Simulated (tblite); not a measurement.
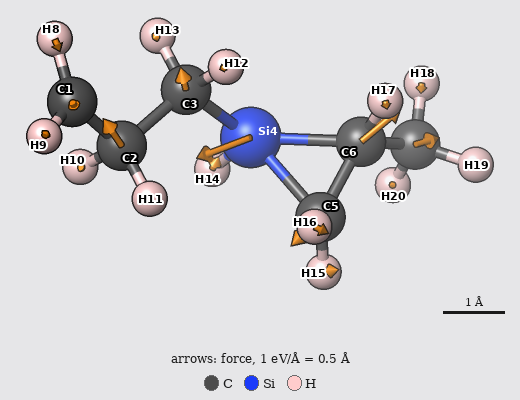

Starting geometry of C₆H₁₃Si (multiplicity 2) with the computed forces as orange arrows. Style: ball-and-stick. Shown at a tilt.

Method: tblite 0.8.0, GFN2-xTB geometry optimisation, gas phase. 

What follows when this structure is relaxed?

It isn't relaxed: the largest force vector, on the Si atom, is 2.31 eV/Å. The final displacements have little in common with the starting forces (cosine between the two patterns 0.15). After 102 geometry steps the energy has fallen by 9.27 kcal/mol. The atom that moves furthest after the best rigid fit is an H atom (0.80 Å). By element the largest moves are H 0.80 Å, Si 0.24 Å, C 0.22 Å. Some distances before and after: C–Si 1.827 → 1.891 Å, C–C 1.487 → 1.540 Å, C–Si 1.852 → 1.892 Å, C–C 1.505 → 1.467 Å. Among the angles between lasting bonds that change: C–Si–H 109.0° → 117.6°, Si–C–H 114.2° → 121.0°, C–Si–C 113.1° → 119.5°. Among other motions, torsion angles change about C–C by about 55°. Cost: 0.66 s on 1 thread of Arm Neoverse V2 (shared host).
